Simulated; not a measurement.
# BClH4N2: what the fields show

The calculation's input:

```
crystal:
  periodic: [false, false, false]
  atoms:
    - {symbol: B, position_ang: [-0.526525, -0.031487, 0.313452]}
    - {symbol: N, position_ang: [0.807439, 0.347482, -0.485424]}
    - {symbol: N, position_ang: [-0.693179, -1.335013, 0.433638]}
    - {symbol: H, position_ang: [1.212930, -0.559748, -0.711036]}
    - {symbol: Cl, position_ang: [-1.369679, 1.490122, 0.789581]}
    - {symbol: H, position_ang: [0.619856, 0.868393, -1.338291]}
    - {symbol: H, position_ang: [1.458940, 0.892394, 0.073633]}
    - {symbol: H, position_ang: [-1.509782, -1.672143, 0.924347]}
basis:
  gaussian: {orbitals: def2-TZVPP}
hamiltonian: {xc: pbe0, dispersion: d4}
output: {orbitals: {seedname: orbitals}}
```

Command:

```sh
dft run in.yaml --threads 2 --pin off --events-out ev --progress --plain --max-ram 4352MiB
```

The product side of a reaction path; geometry: PBE0-D4/def2-TZVP.

Theory: RKS PBE0-D4/def2-TZVPP.

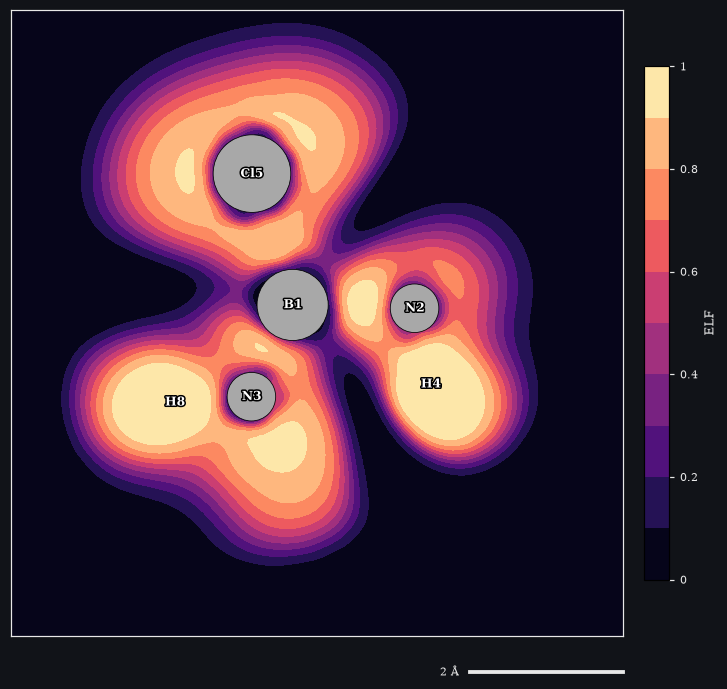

Figure 1. Electron localisation function on the plane of atoms N2, B1 and Cl5. Grey discs cover the atomic cores.

> Describe what can be read from this map.

The section cuts through B, N, H and Cl sites. B–N (1.32 Å): the ELF peaks at about 0.90 between the atoms, as expected for a polar covalent bond. B–Cl (1.80 Å): the ELF peaks at about 0.90 between the atoms, as expected for a polar covalent bond. N–H (1.01 Å): the ELF climbs to about 1 towards the hydrogen, as it does in any bond to H; an ordinary covalent bond to hydrogen. The ELF also peaks beside N3 and Cl5, away from the bonds: lone-pair regions.

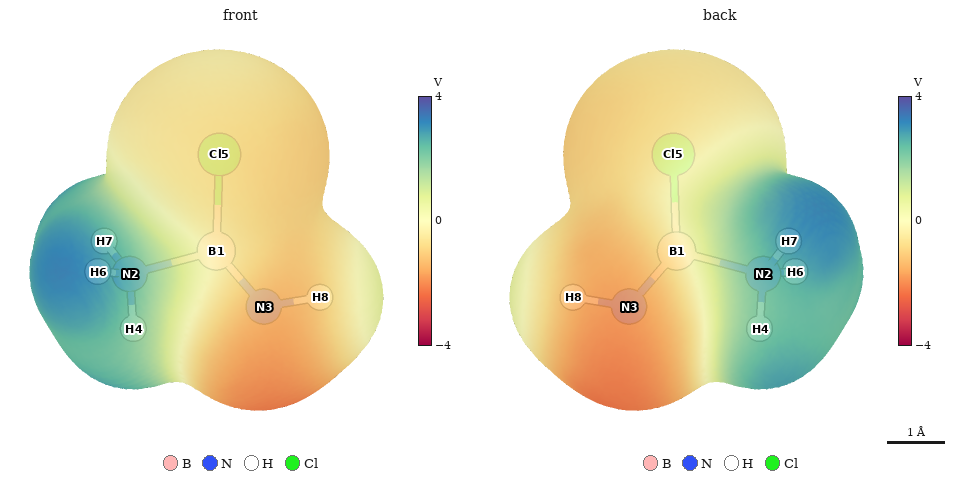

Figure 2. The molecular electrostatic potential painted on the density surface at 0.002 e/bohr³, seen from the front and from behind; red is negative and blue positive.

> Which sites attract a positive test charge, and which a negative one?

A positive charge is drawn to the negative regions and a negative charge to the positive ones. The most negative region (about −2.2 V, or −51 kcal/mol for a unit charge) lies over N3, the most positive (about +3.2 V, or +74 kcal/mol for a unit charge) over H6 and H7. N3 is a likely acceptor of a hydrogen bond.

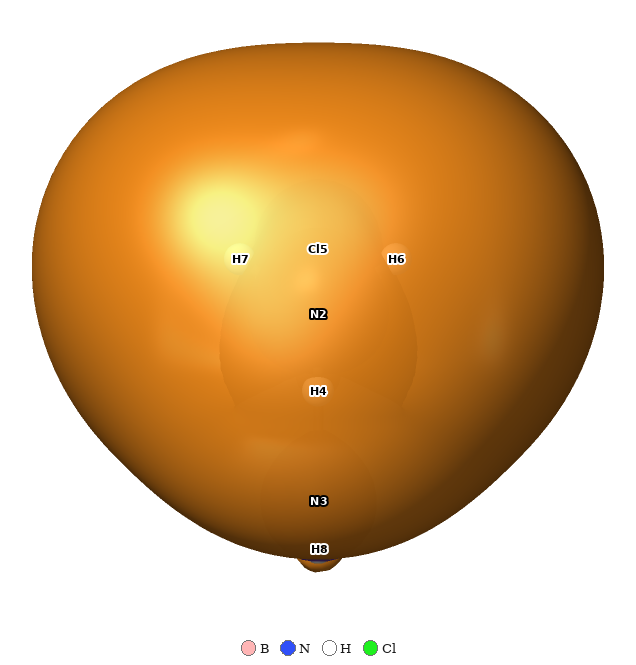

Figure 3. The LUMO at ±0.06 Å⁻³ᐟ² (orange and purple are the two phases), seen at an oblique angle.

> Describe this orbital and give its energy.

Its weight (Hirshfeld) is mainly on H7 (about 25 %), H6 (about 25 %), N2 (about 15 %), H4 (about 15 %) and B1 (about 10 %). Its energy is −0.25 eV.

Time and hardware: the PBE0-D4/def2-TZVPP run behind this (8 atoms in its input) took 3.1 s of wall time on 2 threads of Arm Neoverse V1. The host was shared, so the time is rough. The program was a development build.
